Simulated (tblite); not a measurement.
**Run report: C₂H₈OSSi, saddle-point search**

C₂H₈OSSi, computed with GFN2-xTB saddle search (eigenvector following) and harmonic vibrations, gas phase (tblite 0.8.0).

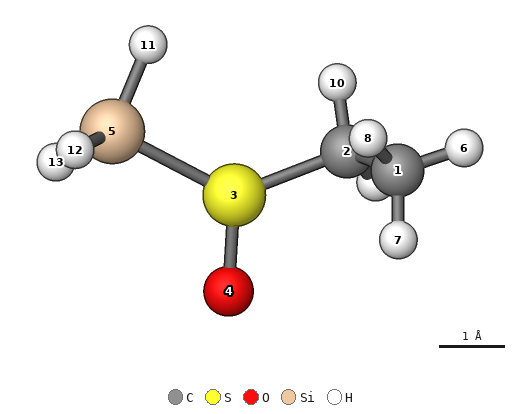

**Figure 1.** The structure as given in the input (ball-and-stick view, seen at a tilt; atoms are numbered from 1 in the order of the input). Bond lengths as drawn: C–C 1.51 Å, C–H 1.09 Å, C–S 1.87 Å, H–Si 1.45 to 1.47 Å, O–S 1.50 Å and S–Si 2.17 Å.

## Key numbers

| quantity | value |
| --- | --- |
| outcome | converged |
| total energy | −471.7727 eV |
| point group | C1 |
| hardware | 1 CPU thread, shared host |
| wall time | 2 s |
| peak memory | 0.2 GiB |

## The input
```
{"job": {"xc": "GFN2-xTB", "basis": "xTB", "kind": "saddle"}, "charge": 0, "multiplicity": 1}
C     -2.038411     0.353325     0.026268
C     -0.921675    -0.265782     0.834487
S      0.567348    -0.715157    -0.194864
O      0.393916    -1.961011    -1.013482
Si     2.439625     0.334284    -0.491922
H     -2.907703     0.524821     0.659477
H     -2.325425    -0.315207    -0.782500
H     -1.723001     1.301995    -0.402929
H     -1.216158    -1.210033     1.286244
H     -0.512181     0.409946     1.579922
H      2.228265     1.242566     0.619968
H      2.584831     1.019136    -1.779673
H      3.430569    -0.718883    -0.340998
```

The first line tells a small driver script what to run in tblite; the rest is the geometry in Å.

Launched with:
```bash
OMP_NUM_THREADS=1 python <driver script> task.json out
```

## Output
```
step      E/eV     max force
  0    -471.80161   1.1969
  1    -471.77077   0.4765
  2    -471.76927   0.1110
  3    -471.77149   0.1008
  4    -471.77230   0.1000
  5    -471.77224   0.0722
  6    -471.77268   0.0014
lowest wavenumbers (cm-1): -492.7 48.7 102.4 114.8 175.7 220.0
```

## Trajectory as extended XYZ (Å, eV, eV/Å), 7 frames, from step=0 to step=6
```
13
Properties=species:S:1:pos:R:3:forces:R:3 step=0 energy=-471.80161
C    -2.0384    0.3533    0.0263    0.0060  -0.0040  -0.0010
C    -0.9217   -0.2658    0.8345   -0.1360   0.2100  -0.3250
S     0.5673   -0.7152   -0.1949    0.4530  -0.6260   0.9140
O     0.3939   -1.9610   -1.0135   -0.1580   0.2320  -0.3220
Si    2.4396    0.3343   -0.4919   -0.1700   0.1720  -0.2630
H    -2.9077    0.5248    0.6595   -0.0020   0.0050  -0.0050
H    -2.3254   -0.3152   -0.7825    0.0030  -0.0140   0.0060
H    -1.7230    1.3020   -0.4029   -0.0080   0.0100   0.0050
H    -1.2162   -1.2100    1.2862    0.0070   0.0060  -0.0050
H    -0.5122    0.4099    1.5799    0.0010   0.0030  -0.0030
H     2.2283    1.2426    0.6200    0.0010   0.0110   0.0110
H     2.5848    1.0191   -1.7797    0.0050   0.0140  -0.0090
H     3.4306   -0.7189   -0.3410   -0.0020  -0.0190  -0.0030
13
Properties=species:S:1:pos:R:3:forces:R:3 step=1 energy=-471.77077
C    -2.0487    0.3376    0.0326    0.0160  -0.0040  -0.0010
C    -0.9109   -0.2489    0.8351   -0.0570   0.0680  -0.1390
S     0.5477   -0.6796   -0.2445    0.1790  -0.2530   0.3620
O     0.3589   -1.9077   -1.0905   -0.0670   0.1290  -0.1160
Si    2.4535    0.3150   -0.4647   -0.0740   0.0540  -0.1210
H    -2.9153    0.4980    0.6724    0.0050   0.0020  -0.0010
H    -2.3277   -0.3485   -0.7645    0.0040  -0.0020   0.0090
H    -1.7575    1.2872   -0.4118   -0.0070  -0.0090   0.0070
H    -1.1869   -1.1863    1.3137    0.0030   0.0190  -0.0020
H    -0.4934    0.4477    1.5573   -0.0060  -0.0070  -0.0140
H     2.2326    1.2369    0.6341    0.0010   0.0050   0.0040
H     2.5876    0.9736   -1.7676   -0.0030  -0.0030   0.0080
H     3.4601   -0.7249   -0.3016    0.0050   0.0010   0.0060
13
Properties=species:S:1:pos:R:3:forces:R:3 step=2 energy=-471.76927
C    -2.0530    0.3304    0.0440    0.0060  -0.0010   0.0030
C    -0.9043   -0.2487    0.8346   -0.0090  -0.0160  -0.0430
S     0.5351   -0.6583   -0.2782    0.0240  -0.0760   0.0280
O     0.3266   -1.8540   -1.1684   -0.0090   0.1050   0.0350
Si    2.4603    0.3031   -0.4514    0.0180  -0.0040  -0.0500
H    -2.9140    0.4859    0.6925    0.0050   0.0000  -0.0020
H    -2.3342   -0.3584   -0.7495    0.0000  -0.0040   0.0000
H    -1.7716    1.2810   -0.4038   -0.0040  -0.0030   0.0020
H    -1.1721   -1.1849    1.3199   -0.0010   0.0050   0.0060
H    -0.4805    0.4507    1.5498    0.0030   0.0010  -0.0070
H     2.2139    1.2583    0.6151    0.0060  -0.0220  -0.0200
H     2.6006    0.9007   -1.7834   -0.0060  -0.0300   0.0540
H     3.4931   -0.7057   -0.2211   -0.0340   0.0450  -0.0040
13
Properties=species:S:1:pos:R:3:forces:R:3 step=3 energy=-471.77149
C    -2.0688    0.3158    0.0487    0.0120   0.0020   0.0020
C    -0.9070   -0.2390    0.8383   -0.0210   0.0050  -0.0070
S     0.5325   -0.6251   -0.2806    0.0260  -0.0850  -0.0330
O     0.3034   -1.7871   -1.2095    0.0060   0.0910   0.0430
Si    2.4802    0.2943   -0.4514   -0.0230  -0.0070  -0.0160
H    -2.9329    0.4523    0.6976    0.0120  -0.0030  -0.0040
H    -2.3349   -0.3801   -0.7443    0.0060   0.0060   0.0040
H    -1.8086    1.2729   -0.3994   -0.0050  -0.0220   0.0050
H    -1.1574   -1.1769    1.3307    0.0030   0.0170  -0.0070
H    -0.4909    0.4711    1.5477   -0.0040   0.0000  -0.0030
H     2.2499    1.2586    0.6076   -0.0060   0.0110   0.0090
H     2.6343    0.8612   -1.7910   -0.0080  -0.0080   0.0060
H     3.5002   -0.7180   -0.1946    0.0030  -0.0070   0.0000
13
Properties=species:S:1:pos:R:3:forces:R:3 step=4 energy=-471.77230
C    -2.0736    0.3067    0.0534   -0.0040   0.0000   0.0020
C    -0.9056   -0.2332    0.8424   -0.0040   0.0030  -0.0060
S     0.5302   -0.6064   -0.2866   -0.0100  -0.0850  -0.0490
O     0.2820   -1.7358   -1.2502    0.0110   0.0800   0.0590
Si    2.4880    0.2873   -0.4478    0.0130   0.0110  -0.0140
H    -2.9411    0.4277    0.7007    0.0080  -0.0020  -0.0040
H    -2.3262   -0.3912   -0.7423    0.0010   0.0030   0.0020
H    -1.8270    1.2680   -0.3917   -0.0020  -0.0040  -0.0020
H    -1.1463   -1.1711    1.3385    0.0030   0.0010   0.0000
H    -0.4927    0.4827    1.5477    0.0010   0.0000  -0.0020
H     2.2581    1.2670    0.5988    0.0030  -0.0080  -0.0080
H     2.6477    0.8208   -1.8004   -0.0030  -0.0110   0.0270
H     3.5066   -0.7226   -0.1625   -0.0160   0.0120  -0.0050
13
Properties=species:S:1:pos:R:3:forces:R:3 step=5 energy=-471.77224
C    -2.0845    0.2920    0.0521    0.0300   0.0000   0.0020
C    -0.9023   -0.2169    0.8433   -0.0270   0.0090   0.0090
S     0.5282   -0.5897   -0.2921    0.0120  -0.0370  -0.0100
O     0.2613   -1.6965   -1.2746    0.0080   0.0350   0.0210
Si    2.4992    0.2807   -0.4420   -0.0530  -0.0160   0.0220
H    -2.9513    0.4049    0.7012    0.0060   0.0020   0.0020
H    -2.3278   -0.4218   -0.7332    0.0140   0.0160   0.0160
H    -1.8577    1.2524   -0.4078   -0.0050  -0.0350   0.0140
H    -1.1274   -1.1494    1.3599    0.0080   0.0410  -0.0220
H    -0.4908    0.5175    1.5321   -0.0240  -0.0260  -0.0260
H     2.2881    1.2462    0.6185   -0.0100   0.0200   0.0240
H     2.6651    0.8270   -1.7829    0.0050   0.0310  -0.0650
H     3.5001   -0.7464   -0.1745    0.0350  -0.0410   0.0130
13
Properties=species:S:1:pos:R:3:forces:R:3 step=6 energy=-471.77268
C    -2.0836    0.2900    0.0508    0.0000   0.0000   0.0000
C    -0.9024   -0.2139    0.8436    0.0000   0.0000   0.0000
S     0.5279   -0.5882   -0.2919    0.0000   0.0000   0.0000
O     0.2624   -1.6972   -1.2708    0.0000   0.0000   0.0000
Si    2.4984    0.2789   -0.4410    0.0000   0.0010   0.0000
H    -2.9497    0.4083    0.6999    0.0000   0.0000   0.0000
H    -2.3270   -0.4282   -0.7295    0.0000   0.0010   0.0010
H    -1.8563    1.2459   -0.4155    0.0000  -0.0010   0.0000
H    -1.1261   -1.1434    1.3632    0.0000   0.0000   0.0000
H    -0.4935    0.5233    1.5287    0.0000   0.0000   0.0000
H     2.2887    1.2374    0.6284    0.0000   0.0000  -0.0010
H     2.6615    0.8419   -1.7797    0.0000  -0.0010   0.0000
H     3.4997   -0.7547   -0.1861   -0.0010   0.0010   0.0000
```

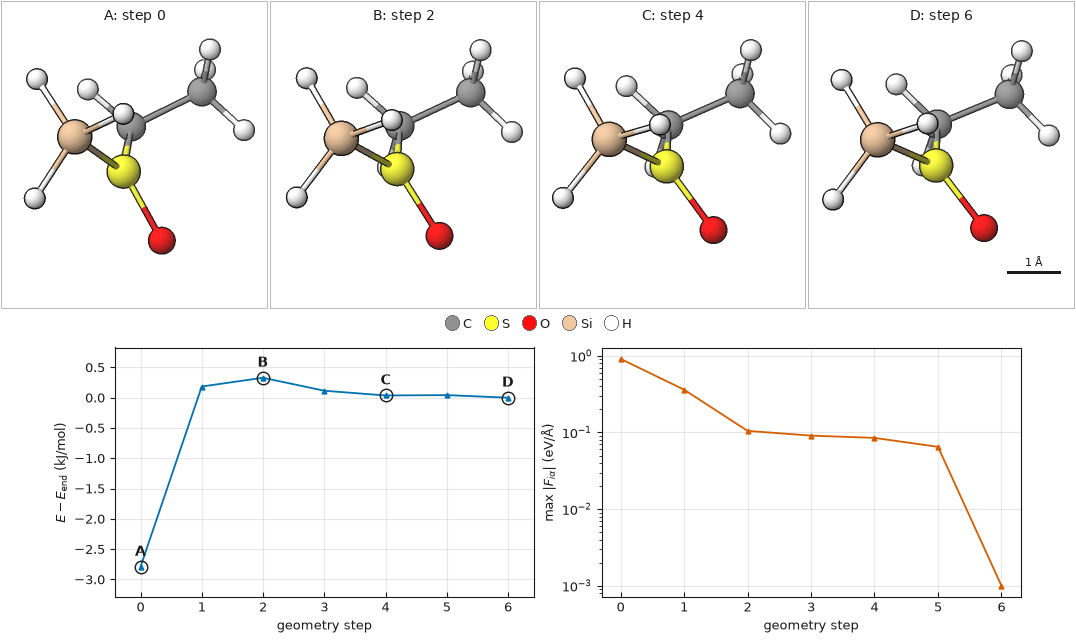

**Figure 2.** Frames of the saddle-point search (ball-and-stick view, seen at a tilt) above the curves, on which the letters mark them (steps are counted from 0).

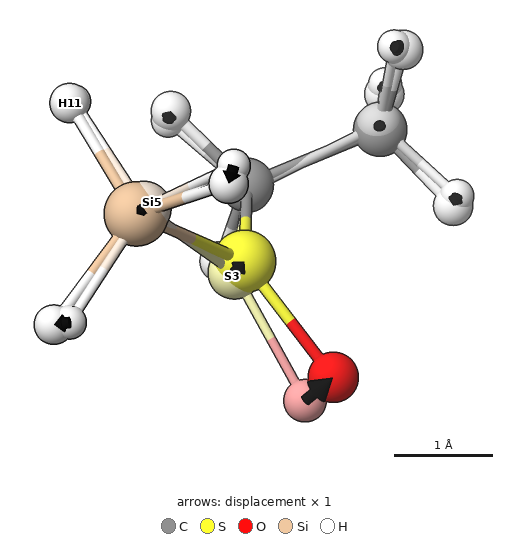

**Figure 3.** Start (faint) and end (solid) with the displacements as black arrows, at true length (ball-and-stick view, seen at a tilt). The two geometries are laid on each other by the best rigid fit. Over 6 geometry steps the energy rises by 2.79 kJ/mol. The largest force component goes from 0.91 to 0.001 eV/Å. The atom that moves furthest after the best rigid fit is O4 (0.39 Å). Largest moves by element: O 0.39 Å, H 0.19 Å, S 0.17 Å, Si 0.10 Å, C 0.08 Å. Among the contacts that change: S3–Si5 2.167 → 2.158 Å, Si5–H13 1.454 → 1.461 Å, Si5–H12 1.466 → 1.461 Å. Among the angles that change: S3–Si5–H12 115.6° → 108.7°, S3–Si5–H13 102.9° → 109.2°, C1–C2–S3 113.2° → 110.3°. (Atoms are counted from 1 in the order of the input.)

Hardware: one thread of Intel Xeon 6975P-C. The machine was shared with other jobs.
